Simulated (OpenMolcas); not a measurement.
**doublet [C2F2]+ at 6 levels**

We compute a comparison of 6 runs (UHF/cc-pVTZ, U-r2SCAN/cc-pVTZ, U-revPBE/cc-pVTZ, UBHLYP/cc-pVTZ, UPBE0/cc-pVTZ, ROMP2/cc-pVTZ) of doublet [C2F2]+. 

The results are computed with OpenMolcas 26.06.

2 further runs of the same task are left out: 2 that didn't finish.

## Step 1: Starting point

The species is [C2F2]+ (4 atoms), meant as a doublet with charge +1. As SMILES of the parent species, `FC#CF`. Geometry: relaxed at PBE0-D4/def2-TZVP. That shape belongs to the parent species and isn't relaxed for this state.

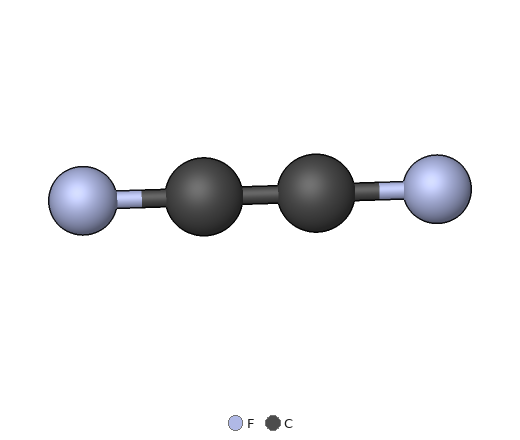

Viewed from a chosen angle; fluorine light blue, carbon dark grey.

## Step 2: The energy at UHF/cc-pVTZ (run 1)

struct.xyz

```xyz
4

F     -0.136400     0.128000     1.852800
C     -0.033700     0.030200     0.583200
C      0.061400    -0.060400    -0.593400
F      0.164100    -0.158200    -1.863000
```

calc.inp

```
* C2F2 Hartree-Fock
>>> EXPORT MOLCAS_PRINT=2

&GATEWAY
  BasLib
  $CurrDir
  Coord
  struct.xyz
  Basis
  cc-pVTZ
  Group
  NoSym

&SEWARD

&SCF
  UHF
  Charge
  1
  Spin
  2
  Thresholds
  1e-10 1e-07 1e-07 1e-05
  PrOrbitals
  1
```

The basis set cc-pVTZ is read from a file made from the Basis Set Exchange's data (not shown).

On the command line:

```sh
$ export MOLCAS_MEM=1860
$ pymolcas calc.inp > calc.log
```

Log:

```text
--- Start Module: gateway ---
[...]
--- Stop Module: gateway /rc=_RC_ALL_IS_WELL_ ---
--- Start Module: seward ---
[...]
      Basis functions          120
--- Stop Module: seward /rc=_RC_ALL_IS_WELL_ ---
[...]
--- Start Module: scf ---
[...]
       Convergence after  22 Iterations
[...]
::    Total SCF energy                               -274.1910717902
[...]
      Total spin, S                                     0.5025587095
[...]
      Total electronic charge=   29.000000
      Total            charge=    1.000000
[...]
      Dipole Moment (debye):
      Origin of the operator (angstrom)=    0.0139   -0.0151   -0.0051
                   X= -1.6367E-14               Y=  2.1446E-14               Z= -7.6756E-14           Total=  8.1359E-14
      Center of Charge (angstrom)
[...]
--- Stop Module: scf /rc=_RC_ALL_IS_WELL_ ---
[...]
```

Run time: 23 s. Hardware: 1 thread of Arm Neoverse V2, shared host; peak memory 0.76 GiB.

## Step 3: The energy at U-r2SCAN/cc-pVTZ (run 2)

test.input

```
* C2F2 Kohn-Sham DFT

&GATEWAY
  BasLib=$CurrDir
  Coord
  4
  angstrom
  F       -0.136400       0.128000       1.852800
  C       -0.033700       0.030200       0.583200
  C        0.061400      -0.060400      -0.593400
  F        0.164100      -0.158200      -1.863000
  Basis=cc-pVTZ
  Group=NoSym

&SEWARD
  GridInput
  Grid=UltraFine
  End of Grid

&SCF
  UHF
  Charge=1
  Spin=2
  KSDFT=2
  1.0 MGGA_X_R2SCAN
  1.0 MGGA_C_R2SCAN
  Thresholds=1e-10 1e-07 1e-07 1e-05
  PrOrbitals=1 1
```

The basis set cc-pVTZ is read from a file made from the Basis Set Exchange's data (not shown).

On the command line:

```sh
$ export MOLCAS_MEM=1860
$ pymolcas test.input > test.log
```

Log:

```text
--- Start Module: gateway ---
[...]
--- Stop Module: gateway /rc=_RC_ALL_IS_WELL_ ---
--- Start Module: seward ---
[...]
      Basis functions          120
--- Stop Module: seward /rc=_RC_ALL_IS_WELL_ ---
[...]
--- Start Module: scf ---
[...]
       Convergence after 112 Iterations
[...]
::    Total KS-DFT energy                            -275.3246068163
[...]
      Total spin, S                                     0.5013934700
[...]
      Total electronic charge=   29.000000
      Total            charge=    1.000000
[...]
      Dipole Moment (debye):
      Origin of the operator (angstrom)=    0.0139   -0.0151   -0.0051
                   X= -5.5889E-08               Y=  5.3206E-08               Z=  6.9014E-07           Total=  6.9444E-07
      Center of Charge (angstrom)
[...]
--- Stop Module: scf /rc=_RC_ALL_IS_WELL_ ---
[...]
```

It took 8.5 min on 1 thread of Arm Neoverse V2, shared host; peak memory 0.76 GiB.

Run 3 isn't shown in full; the table further down has it.

## Step 4: A single-point energy at UBHLYP/cc-pVTZ (run 4)

calc.input

```
&GATEWAY
BasLib=$CurrDir
Coord
4
bohr
F     -0.25775864     0.24188494     3.50128456
C     -0.06368377     0.05706973     1.10208828
C      0.11602918    -0.11413946    -1.12136348
F      0.31010406    -0.29895467    -3.52055977
Basis=cc-pVTZ
Group=NoSym
&SEWARD
GridInput
Grid=UltraFine
End of Grid
&SCF
UHF
Charge=1
Spin=2
KSDFT=HYB_GGA_XC_BHANDHLYP
Thresholds=1e-10 1e-07 1e-07 1e-05
PrOrbitals=1 2
```

The basis set cc-pVTZ is read from a file made from the Basis Set Exchange's data (not shown).

On the command line:

```sh
$ export MOLCAS_MEM=1860
$ pymolcas calc.input > calc.log
```

Log:

```text
--- Start Module: gateway ---
[...]
--- Stop Module: gateway /rc=_RC_ALL_IS_WELL_ ---
--- Start Module: seward ---
[...]
      Basis functions          120
--- Stop Module: seward /rc=_RC_ALL_IS_WELL_ ---
[...]
--- Start Module: scf ---
[...]
       Convergence after  23 Iterations
[...]
::    Total KS-DFT energy                            -275.3227730522
[...]
      Total spin, S                                     0.5014401895
[...]
      Total electronic charge=   29.000000
      Total            charge=    1.000000
[...]
      Dipole Moment (debye):
      Origin of the operator (angstrom)=    0.0139   -0.0151   -0.0051
                   X= -8.2972E-09               Y=  1.1651E-09               Z=  3.2106E-08           Total=  3.3181E-08
      Center of Charge (angstrom)
[...]
--- Stop Module: scf /rc=_RC_ALL_IS_WELL_ ---
[...]
```

Run time: 73 s. Hardware: 1 thread of Arm Neoverse V2, shared host; peak memory 0.76 GiB.

Run 5 isn't shown in full; the table further down has it.

## Step 5: The energy at ROMP2/cc-pVTZ (run 6)

mol.xyz

```xyz
4

F     -0.136400     0.128000     1.852800
C     -0.033700     0.030200     0.583200
C      0.061400    -0.060400    -0.593400
F      0.164100    -0.158200    -1.863000
```

run.input

```
>>> EXPORT MOLCAS_PRINT=2

&GATEWAY
 BasLib=$CurrDir
 Coord=mol.xyz
 Basis=cc-pVTZ
 Group=NoSym

&SEWARD

&SCF
 UHF
 Charge=1
 Spin=2
 Thresholds=1e-10 1e-07 1e-07 1e-05
 PrOrbitals=1

&RASSCF
 FileOrb=$Project.UnaOrb
 Spin=2
 Nactel=1 0 0
 Inactive=14
 Ras2=1
 OutOrbitals=Canonical
 OrbListing=Few

&CASPT2
 IPEA=0.0
 Frozen=4
```

The basis set cc-pVTZ is read from a file made from the Basis Set Exchange's data (not shown).

On the command line:

```sh
$ export MOLCAS_MEM=1860
$ pymolcas run.input > run.log
```

Log:

```text
--- Start Module: gateway ---
[...]
--- Stop Module: gateway /rc=_RC_ALL_IS_WELL_ ---
[...]
      Basis functions          120
[...]
       Convergence after  22 Iterations
[...]
::    Total SCF energy                               -274.1910717902
[...]
      Total spin, S                                     0.5025587095
[...]
--- Start Module: rasscf ---
[...]
      Number of active orbitals                  1
[...]
      Spin quantum number                      0.5
[...]
      Active orbitals                            1
[...]
      Number of CSFs                             1
[...]
      Number of root(s) required                 1
[...]
      Convergence after  8 iterations
[...]
      printout of CI-coefficients larger than  0.05 for root  1
      energy=    -274.188073
      conf/sym  1     Coeff  Weight
             1  u   1.00000 1.00000
      Natural orbitals and occupation numbers for root  1
      sym 1:   1.000000
      ************************************************************************************************************************
      *                                                    Final results                                                     *
[...]
::    RASSCF root number  1 Total energy:   -274.18807271
[...]
      Total electronic charge=   29.000000
      Total            charge=    1.000000
[...]
      Dipole Moment (debye):
      Origin of the operator (angstrom)=    0.0139   -0.0151   -0.0051
                   X= -9.8844E-09               Y= -3.6091E-09               Z= -5.4783E-08           Total=  5.5784E-08
      Center of Charge (angstrom)
[...]
--- Stop Module: rasscf /rc=_RC_ALL_IS_WELL_ ---
[...]
--- Start Module: caspt2 ---
[...]
 ###    WARNING: User changed nr of frozen orbitals.                         ###
 ###############################################################################
[...]
      E2 (Variational):          -0.7571687658
      Total energy:            -274.9452414786
[...]
      Reference weight:           0.84753
[...]
::    CASPT2 Root  1     Total energy:   -274.94524148
[...]
--- Stop Module: caspt2 /rc=_RC_ALL_IS_WELL_ ---
[...]
```

Wall time 35 s (1 thread of Arm Neoverse V2, shared host); peak memory 0.76 GiB.

## Step 6: The series

| run | level | integration grid | frozen core orbitals | energy (Eh) | HOMO energy (eV) | LUMO energy (eV) | ⟨S²⟩ | wall time |
| --- | --- | --- | --- | --- | --- | --- | --- | --- |
| 1 | UHF/cc-pVTZ | – | – | -274.191072 | -20.78 | -9.07 | 0.755 | 23 s |
| 2 | U-r2SCAN/cc-pVTZ | UltraFine | – | -275.324607 | -15.74 | -14.71 | 0.753 | 8.5 min |
| 3 | U-revPBE/cc-pVTZ | UltraFine | – | -275.375458 | -15.32 | -14.90 | 0.751 | 79 s |
| 4 | UBHLYP/cc-pVTZ | UltraFine | – | -275.322773 | -18.57 | -12.78 | 0.753 | 73 s |
| 5 | UPBE0/cc-pVTZ | UltraFine | – | -275.165201 | -17.02 | -13.96 | 0.752 | 69 s |
| 6 | ROMP2/cc-pVTZ | – | 4 | -274.945241 | – | – | – | 35 s |

## Step 7: Outcome

```
           quantity          value
run 6: total energy  -274.94524 Eh
```

**Reading.** Totals of different functionals can't be ranked against each other. All runs together took 13 min, the longest 8.5 min.
